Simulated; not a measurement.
## Single-point calculation of KAl

KAl (4 atoms in the cell), computed with DFT, PBE, dispersion d3bj, plane waves, PAW, no spin polarisation.

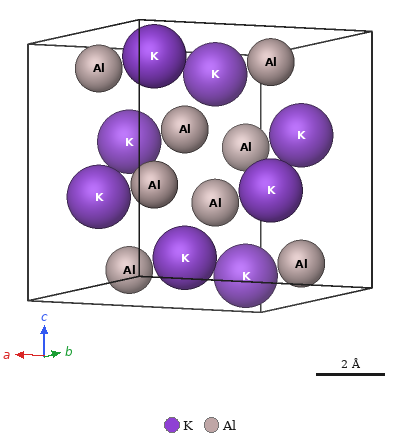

Figure 1. The structure (spheres-only view of the cell 4 times as large as that of the calculation, set on its symmetry axes, seen at an oblique angle). An atom can appear more than once, as a periodic image.

**Key numbers**

| quantity | value |
| --- | --- |
| outcome | converged |
| space group (tolerance 0.01 Å) | Fd-3m (227) |
| electrons treated | 24 |
| free energy | −4150.2336 eV |
| Fermi energy | 5.193 eV |
| pressure | −1.37 GPa |
| largest force (length of the vector) | under 0.001 eV/Å |
| hardware | 1 thread of Intel Xeon @ 2.50GHz (Skylake/Cascade Lake), 32 GiB of memory available, shared host |
| wall time | 2.6 s |
| peak memory | 0.41 GiB |

**Notes**

Settings chosen away from the usual ones: hamiltonian.dispersion = "d3bj", scf.mixing.preconditioner = "kerker".

**Input file**
```yaml
crystal:
  lattice:
    - [0.0, 3.8464473336, 3.8464473336]
    - [3.8464473336, 0.0, 3.8464473336]
    - [3.8464473336, 3.8464473336, 0.0]
  atoms:
    - { symbol: K, position: [0.125, 0.125, 0.125] }
    - { symbol: K, position: [-0.125, -0.125, -0.125] }
    - { symbol: Al, position: [0.375, 0.375, 0.375] }
    - { symbol: Al, position: [-0.375, -0.375, -0.375] }
kpoints:
  mp_grid: { grid: [7, 7, 7] }
scf:
  occupations: { method: fermi_dirac, width: 0.05 }
  mixing: { preconditioner: kerker }
hamiltonian:
  xc: pbe
  pseudopotentials: { kind: paw }
  dispersion: d3bj
output:
  forces: true
  stress: true
  eigenvalues: true
  populations: true
  write_density: true
  write_potential: true
  elf: true
  volumetric_format: npy
```

Launched with:
```bash
dft run input.yaml --threads 1 --pin off --max-ram 3072MiB --backend cpu --events-out ev --progress --plain --runs-dir out
```

**Log**
```
Engine: dft, x86_64-unknown-linux-gnu
Pseudopotentials: kind: paw
Pseudopotential: K, paw, valence charge 9, recommended cutoff 420 eV (normal), K.paw
Pseudopotential: Al, paw, valence charge 3, recommended cutoff 420 eV (normal), Al.paw
Functional definition: PBE
  parameter kappa = 0.804
  parameter beta = 0.06672455060314922
  exchange = pbe_x(kappa = kappa, mu = beta*pi^2/3)
  correlation = pbe_c(beta = beta)
Crystal: 4 atoms, lattice volume = 113.818 Å³
Basis set: ecut = 420 eV, 2229 PW (Γ), exchange–correlation on 80×80×80 points (8 copies of the dense FFT grid, shifted against one another)
Bands: 16, of which v1, the nominal top of the filled ones, is band 12 counted from 1 (11 counted from 0)
Symmetry: 48 space group operations
Space group: Fd-3m (ITA 227), of the structure as read, at distance tolerance 4.8e-5 Å
k-points: 20 of 343
Non-local potential: K, projectors of the file, l = 0: 3, l = 1: 2, l = 2: 2
Non-local potential: Al, projectors of the file, l = 0: 2, l = 1: 2, l = 2: 1
PAW form: soft (Blöchl's): semilocal exchange-correlation on the pseudo side does not see the compensation charge
PAW one-centre angular grid: K, 110 points (default); XC on 64 Gauss nodes
PAW one-centre angular grid: Al, 110 points (default); XC on 64 Gauss nodes
Initial density: superposition of atomic densities (neutral atoms: chi_scale 0, normalization atom), corrected by the library's trained network
Initial wavefunctions: pseudopotential atomic-orbital guess
Functional: x = pbe(κ = 0.804, μ = 0.2195149727645171), c = pbe(β = 0.06672455060314922)
SCF iter   1: F=—  HF=-4150.234796 eV  |F-HF|=—  |Δ(HF+E_count)|=         —  Δρ=9.82e-4  dr2=1.71e-3  ethr=1.77e-3  ⟨swp⟩=6.7  Hψ=1918  notcnv=0
SCF iter   2: F=—  HF=-4150.233698 eV  |F-HF|=—  |Δ(HF+E_count)|=   1.10e-3  Δρ=5.39e-4  dr2=6.31e-4  ethr=7.14e-6  ⟨swp⟩=2.1  Hψ=677  notcnv=0
SCF iter   3: F=—  HF=-4150.233682 eV  |F-HF|=—  |Δ(HF+E_count)|=   1.56e-5  Δρ=1.94e-4  dr2=1.18e-4  ethr=2.63e-6  ⟨swp⟩=2.0  Hψ=368  notcnv=0
SCF iter   4: F=—  HF=-4150.233651 eV  |F-HF|=—  |Δ(HF+E_count)|=   3.16e-5  Δρ=6.95e-5  dr2=9.26e-6  ethr=4.92e-7  ⟨swp⟩=2.0  Hψ=402  notcnv=0
SCF iter   5: F=—  HF=-4150.233636 eV  |F-HF|=—  |Δ(HF+E_count)|=   1.48e-5  Δρ=1.67e-5  dr2=2.58e-7  ethr=3.86e-8  ⟨swp⟩=2.2  Hψ=535  notcnv=0
SCF iter   6: F=-4150.233636 eV  HF=-4150.233636 eV  |F-HF|=4.50e-9  |Δ(HF+E_count)|=   2.96e-8  Δρ=3.80e-6  dr2=1.36e-8  ethr=4.17e-10  ⟨swp⟩=8.9  Hψ=2141  notcnv=0
SCF 1 converged in 6 iterations: F = -4150.233636 eV  dr2 = 1.36e-8
  greatest PAW one-centre occupation: 0.988 electrons in one spin orbital (limit 2), on the K atom at site 1 (counted from 0), in its partial waves of l = 0
```

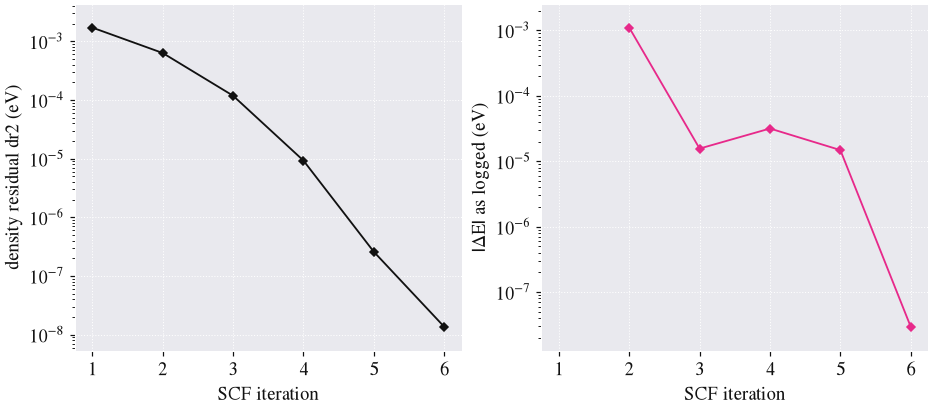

Figure 2. Convergence of the self-consistent field: density residual dr2 and size of the energy change against the SCF iteration. The residual falls at every step.

```
SCF converged after 6 iterations
Free energy (F): -4150.233636 eV
Harris-Foulkes:  -4150.233636 eV  (|F-HF|=4.50e-9)
Internal energy: -4150.230213 eV  (E = F + TS)
E sigma→0 (E₀):  -4150.231925 eV
Entropy (-TS):   -0.003422 eV (-0.856 meV/atom)
Fermi energy:    5.192704 eV
--- Per-component energies (eV) ---
  E_band       = -199.177253
  E_kinetic    = 548.198576
  E_local      = -1256.645894  (includes V_loc(G=0)·N_el)
  E_nonlocal   = 47.159936
  E_hartree    = 455.143979
  E_xc         = -346.245665
  E_vxc        = -383.058979  (∫ρ·V_xc dr)
  E_paw        = -2498.208620  (= ΣΔE_a)
  E_vpaw       = -65.115216  (= ΣTr[D̂ρ^β])
  E_aug_tail   = -0.000010  (compensation charges beyond the density's cutoff)
  E_ewald      = -1098.681867
  E_disp       = -0.950648  (pairwise vdW)
  E_smearing   = -0.003422  (= −TS)
  E_closure    = 0.000000  (closes the sum)
  Σ components = -4150.233636   (vs F -4150.233636, Δ=0.00e0)
--- Forces (eV/Å), atoms counted from 1 ---
  atom   1  K      0.00000000     0.00000000    -0.00000000
  atom   2  K      0.00000000     0.00000000    -0.00000000
  atom   3  Al    -0.00000000     0.00000000    -0.00000000
  atom   4  Al     0.00000000     0.00000000    -0.00000000
  max |Σ_I F_I| component: 2.08e-17 eV/Å
--- Stress (GPa, compression-positive) ---
       -1.365336      -0.000000       0.000000
       -0.000000      -1.365336       0.000000
       -0.000000      -0.000000      -1.365336
  P = ⅓ Tr σ = -1.3653 GPa (-13.653 kbar)
--- Band table (eV; the first three rows and the last of 20) ---
  k-point 0: bands = ["-26.1348", "-25.9651", "-9.7757", "-9.7757", "-9.7757", "-9.4302", "-9.4302", "-9.4302", "-1.2050", "4.4309", "5.2677", "5.2677", "5.2677", "6.3460", "6.3460", "6.3460"]
  k-point 1: bands = ["-26.1286", "-25.9713", "-9.7876", "-9.7876", "-9.7840", "-9.4306", "-9.4185", "-9.4185", "-1.0511", "3.5654", "5.0445", "5.0445", "5.5352", "6.5406", "6.5406", "6.8712"]
  k-point 2: bands = ["-26.1124", "-25.9875", "-9.8119", "-9.8119", "-9.8066", "-9.4265", "-9.3947", "-9.3947", "-0.6298", "2.4472", "4.7142", "4.7142", "5.3369", "6.8766", "6.8766", "8.3756"]
  k-point 19: bands = ["-26.0617", "-26.0382", "-9.9103", "-9.8823", "-9.6577", "-9.5715", "-9.3336", "-9.3192", "0.5483", "1.0023", "3.6538", "4.1500", "6.6395", "7.4000", "7.5941", "7.6338"]
--- Löwdin populations: 4 sites ---
  site symbol       q [e]
     0      K      8.2559
     1      K      8.2559
     2     Al      3.6690
     3     Al      3.6690
  spilling = 0.006259 (of n_electrons = 24.000000)
```

**File populations.tsv**
```
# site	symbol	l	j	q
# orbitals = lowdin
# n_electrons = 24.000000
# spilling = 0.006259
0	K	0_3S	-	1.967722
0	K	0_4S	-	0.319147
0	K	1_3P	-	5.969036
1	K	0_3S	-	1.967722
1	K	0_4S	-	0.319147
1	K	1_3P	-	5.969036
2	Al	0_3S	-	1.316410
2	Al	1_3P	-	2.352575
3	Al	0_3S	-	1.316410
3	Al	1_3P	-	2.352575
```

**File rho_z.tsv**
```
# z_ang	rho[e/angstrom^3]
# format = dft-planar-average/11
# lattice	0.000000000	3.846447334	3.846447334
# lattice	3.846447334	0.000000000	3.846447334
# lattice	3.846447334	3.846447334	0.000000000
# sites	4
# site	19	0.961611833	0.961611833	0.961611833
# site	19	-0.961611833	-0.961611833	-0.961611833
# site	13	2.884835500	2.884835500	2.884835500
# site	13	-2.884835500	-2.884835500	-2.884835500
0.000000	2.970991e-1
0.135992	3.013558e-1
0.271985	3.117111e-1
0.407977	3.228340e-1
0.543970	3.300029e-1
0.679962	3.305619e-1
0.815955	3.227932e-1
0.951947	3.049295e-1
1.087940	2.763050e-1
1.223932	2.393733e-1
1.359924	1.998468e-1
1.495917	1.642547e-1
1.631909	1.370212e-1
1.767902	1.193149e-1
1.903894	1.098308e-1
2.039887	1.062278e-1
2.175879	1.062049e-1
2.311872	1.079491e-1
2.447864	1.101384e-1
2.583857	1.118362e-1
2.719849	1.124668e-1
2.855841	1.118362e-1
2.991834	1.101384e-1
3.127826	1.079491e-1
3.263819	1.062049e-1
3.399811	1.062278e-1
3.535804	1.098308e-1
3.671796	1.193149e-1
3.807789	1.370212e-1
3.943781	1.642547e-1
4.079773	1.998468e-1
4.215766	2.393733e-1
4.351758	2.763050e-1
4.487751	3.049295e-1
4.623743	3.227932e-1
4.759736	3.305619e-1
4.895728	3.300029e-1
5.031721	3.228340e-1
5.167713	3.117111e-1
5.303706	3.013558e-1
```

**File v_z.tsv**
```
# z_ang	v_es[eV]	v_tot[eV]
# format = dft-planar-average/11
# xc	pbe
# density_cutoff_ev	1680
# datasets	K=:simpson_from_first_knot:soft	Al=:simpson_from_first_knot:soft
# lattice	0.000000000	3.846447334	3.846447334
# lattice	3.846447334	0.000000000	3.846447334
# lattice	3.846447334	3.846447334	0.000000000
# sites	4
# site	19	0.961611833	0.961611833	0.961611833
# site	19	-0.961611833	-0.961611833	-0.961611833
# site	13	2.884835500	2.884835500	2.884835500
# site	13	-2.884835500	-2.884835500	-2.884835500
0.000000	1.493637e0	-7.157655e0
0.135992	1.498248e0	-7.138962e0
0.271985	1.500261e0	-7.111719e0
0.407977	1.480925e0	-7.101003e0
0.543970	1.443706e0	-7.106848e0
0.679962	1.423981e0	-7.102454e0
0.815955	1.446648e0	-7.041780e0
0.951947	1.508484e0	-6.948906e0
1.087940	1.625325e0	-6.814929e0
1.223932	1.842581e0	-6.533260e0
1.359924	2.191464e0	-6.112053e0
1.495917	2.642305e0	-5.645562e0
1.631909	3.104801e0	-5.173285e0
1.767902	3.478952e0	-4.784742e0
1.903894	3.711616e0	-4.548325e0
2.039887	3.809600e0	-4.432632e0
2.175879	3.787834e0	-4.443463e0
2.311872	3.645188e0	-4.547379e0
2.447864	3.419538e0	-4.675430e0
2.583857	3.208470e0	-4.841376e0
2.719849	3.122079e0	-4.938600e0
2.855841	3.208470e0	-4.841376e0
2.991834	3.419538e0	-4.675430e0
3.127826	3.645188e0	-4.547379e0
3.263819	3.787834e0	-4.443463e0
3.399811	3.809600e0	-4.432632e0
3.535804	3.711616e0	-4.548325e0
3.671796	3.478952e0	-4.784742e0
3.807789	3.104801e0	-5.173285e0
3.943781	2.642305e0	-5.645562e0
4.079773	2.191464e0	-6.112053e0
4.215766	1.842581e0	-6.533260e0
4.351758	1.625325e0	-6.814929e0
4.487751	1.508484e0	-6.948906e0
4.623743	1.446648e0	-7.041780e0
4.759736	1.423981e0	-7.102454e0
4.895728	1.443706e0	-7.106848e0
5.031721	1.480925e0	-7.101003e0
5.167713	1.500261e0	-7.111719e0
5.303706	1.498248e0	-7.138962e0
```

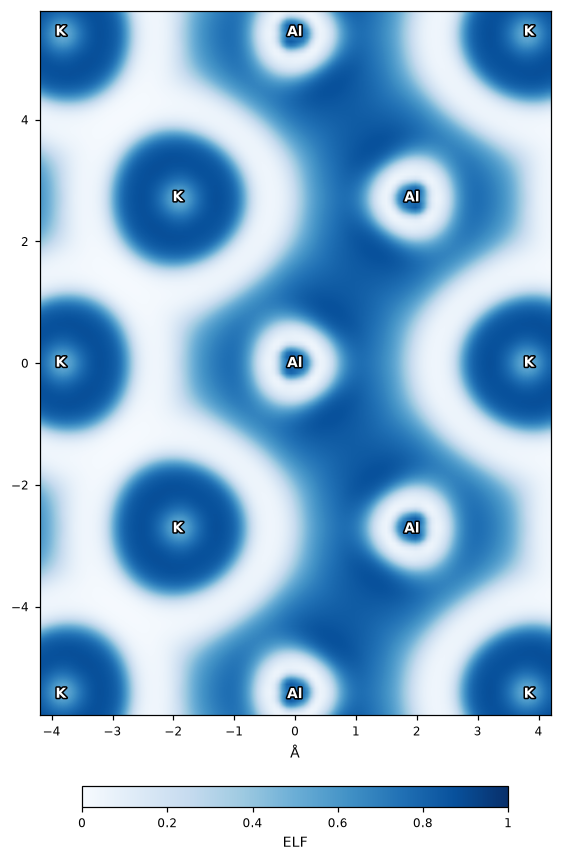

Figure 3. ELF on the (110) plane of the conventional cell. The section cuts through K and Al sites. K–K (3.33 Å): the ELF is about 0 at the midpoint (no shared electron pair). K–Al (3.33 Å): the ELF peaks at about 0.65 in the valence shell of Al, 1.1 Å from its nucleus, and drops to about 0.05 between the two atoms (no localised pair between them). The strong features right at K lie inside the PAW spheres (semicore, d or f shells) and say nothing about bonding. Core electrons are frozen (PAW), so the fields are smoothed inside the atomic spheres.

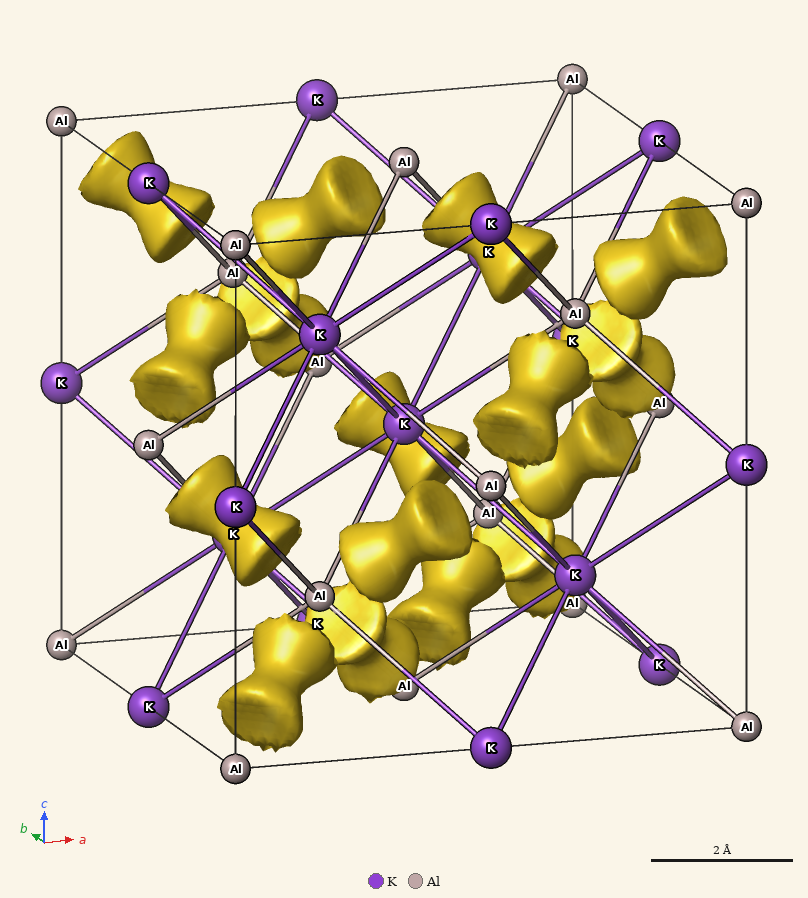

Figure 4. Isosurface of the electron localisation function at 0.8 (yellow), seen slightly off an axis. Core shells and regions of very low density are left out. Sticks mark near contacts. The outline is the cell set on symmetry axes. Values along the shortest contacts: K–K (3.33 Å): the ELF is about 0 at the midpoint; no localised pair between them. K–Al (3.33 Å): the ELF peaks at about 0.65 in the valence shell of Al, 1.1 Å from its nucleus, and drops to about 0.05 between the two atoms; no shared electron pair.
